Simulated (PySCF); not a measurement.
## NMR shielding calculation of C$_{4}$H$_{4}$F$_{4}$O$_{2}$

System: C$_{4}$H$_{4}$F$_{4}$O$_{2}$.
Method: GIAO PBE0/pcSseg-1 NMR shielding, non-relativistic, gas phase (PySCF 2.14.0).

The geometry comes from this level: GFN2-xTB, MD frame at 625 fs, 300 K. It belongs to a series of runs on one base structure; here: MD frame at 625 fs, 300 K. Figures and captions count atoms from 1; the log counts them from 0 in places.

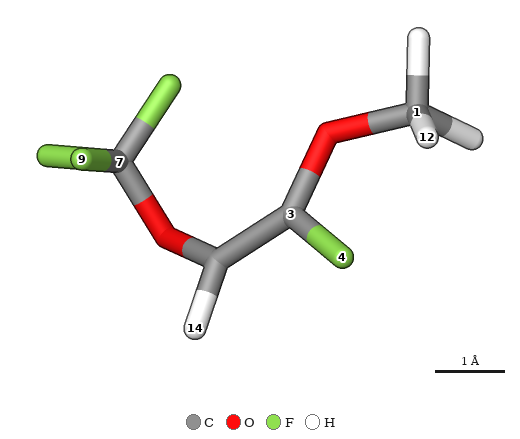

**Figure 1.** The input geometry (stick view, seen at a tilt; atoms are numbered from 1 in the order of the input). Bond lengths as drawn: C–C 1.36 Å, C–F 1.33 to 1.39 Å, C–H 1.06 to 1.08 Å and C–O 1.30 to 1.44 Å.

**The input**
```
{"job": {"kind": "nmr", "xc": "PBE0", "basis": "pcSseg-1", "pop": false}, "charge": 0, "multiplicity": 1}
C     -1.800000    -1.730100    -0.669400
O     -0.640600    -1.083700    -0.177400
C     -0.494900     0.217100    -0.436400
F     -1.656400     0.747000    -0.989500
C      0.603300     1.017700    -0.354100
O      1.953700     0.622300    -0.054000
C      2.061600     0.197400     1.166200
F      3.384000     0.248100     1.589700
F      1.339400     0.966500     2.006200
F      1.679100    -1.067000     1.324600
H     -1.684200    -2.095800    -1.675000
H     -2.657300    -1.110200    -0.644300
H     -1.916700    -2.560700    -0.006600
H      0.674400     2.041500    -0.662100
```

The first line tells a small driver script what to run in PySCF; the rest is the geometry in Å.

Hardware: 1 CPU thread, shared host.

Command:
```bash
OMP_NUM_THREADS=1 python <driver script> task.json out
```

**Log**
```
coarse grid: 13344 points
cycle   1  E = -703.4797547363  dE =  1.820e+00  |g| = 1.180e+00  |ddm| = 3.346e+00
cycle   2  E = -703.2316530376  dE =  2.481e-01  |g| = 1.756e+00  |ddm| = 1.396e+00
cycle   3  E = -703.7115234476  dE = -4.799e-01  |g| = 8.084e-02  |ddm| = 8.595e-01
cycle   4  E = -703.7119882019  dE = -4.648e-04  |g| = 6.275e-02  |ddm| = 7.848e-02
cycle   5  E = -703.7126571618  dE = -6.690e-04  |g| = 1.349e-02  |ddm| = 4.395e-02
cycle   6  E = -703.7126874292  dE = -3.027e-05  |g| = 6.307e-03  |ddm| = 1.396e-02
cycle   7  E = -703.7126960171  dE = -8.588e-06  |g| = 8.930e-04  |ddm| = 4.770e-03
final grid: 135152 points
cycle   8  E = -703.8180499480  dE = -4.728e-05  |g| = 1.350e-02  |ddm| = 2.292e-02
cycle   9  E = -703.8180156010  dE =  3.435e-05  |g| = 1.980e-02  |ddm| = 1.768e-02
cycle  10  E = -703.8180811464  dE = -6.555e-05  |g| = 1.495e-03  |ddm| = 1.093e-02
cycle  11  E = -703.8180816013  dE = -4.549e-07  |g| = 4.412e-04  |ddm| = 1.313e-03
cycle  12  E = -703.8180816323  dE = -3.101e-08  |g| = 2.038e-04  |ddm| = 4.150e-04
cycle  13  E = -703.8180816407  dE = -8.398e-09  |g| = 4.821e-05  |ddm| = 1.580e-04
cycle  14  E = -703.8180816411  dE = -4.113e-10  |g| = 1.391e-05  |ddm| = 3.825e-05
```

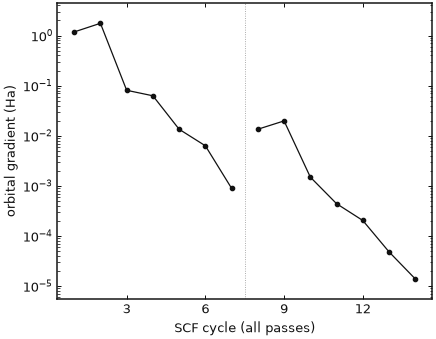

**Figure 2.** Convergence of the self-consistent field: orbital gradient against the SCF cycle. The dotted line marks the change from a coarse to the final integration grid. The first 7 cycles use a coarse grid, the final grid takes over at cycle 8, and the field converges after 14 cycles in all.

```
converged SCF energy = -703.8180816411

GIAO shielding tensors (ppm)
atom      isotropic    diamagn.    paramagn.     s11        s22        s33       span
  0 C      134.975     242.077    -107.102     99.299    116.151    189.473     90.174
  1 O      221.613     399.584    -177.971    148.134    245.862    270.844    122.710
  2 C       11.002     252.570    -241.568    -60.860     33.850     60.016    120.876
  3 F      275.236     476.007    -200.771    228.939    273.248    323.522     94.583
  4 C       67.682     249.910    -182.228     16.177     80.312    106.557     90.380
  5 O      211.516     396.998    -185.483    181.209    185.651    267.686     86.477
  6 C       52.955     239.333    -186.378     44.249     50.963     63.653     19.404
  7 F      226.172     466.978    -240.805    129.845    173.311    375.361    245.516
  8 F      229.562     475.494    -245.931    161.989    185.046    341.653    179.664
  9 F      235.694     476.179    -240.485    163.624    201.616    341.842    178.217
 10 H       28.433      28.216       0.217     24.358     25.723     35.217     10.859
 11 H       27.728      29.455      -1.727     23.255     26.774     33.154      9.900
 12 H       28.136      28.494      -0.358     23.630     26.345     34.432     10.802
 13 H       25.194      30.196      -5.002     21.182     24.389     30.010      8.828
```

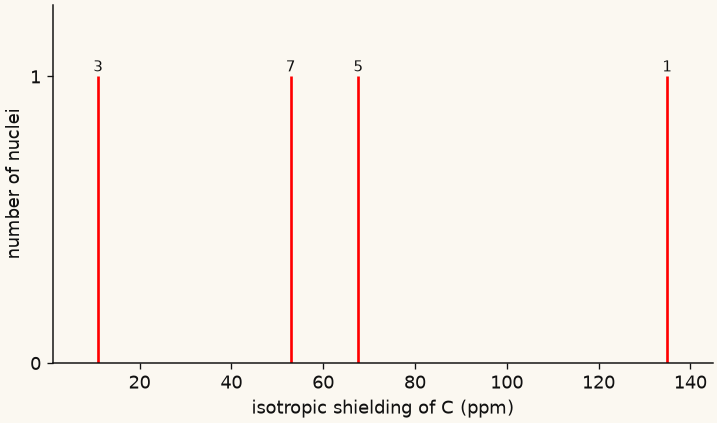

**Figure 3.** Isotropic shieldings of the carbon nuclei in this fixed geometry, labelled by atom number; shielding grows to the right, so chemical shift grows to the left. The least shielded is C3 (11.0 ppm), the most shielded C1 (135.0 ppm).

**Summary**

- outcome: converged
- total energy: −703.818082 hartree
- HOMO: −7.29 eV
- LUMO: −0.02 eV
- dipole moment: 3.73 D
- isotropic shielding, C: 11.0 to 135.0 ppm
- isotropic shielding, O: 211.5 to 221.6 ppm
- isotropic shielding, F: 226.2 to 275.2 ppm
- isotropic shielding, H: 25.2 to 28.4 ppm
- wall time: 44 s
- peak memory: 0.85 GiB

Hardware: one thread of AMD EPYC. The machine was shared with other jobs.
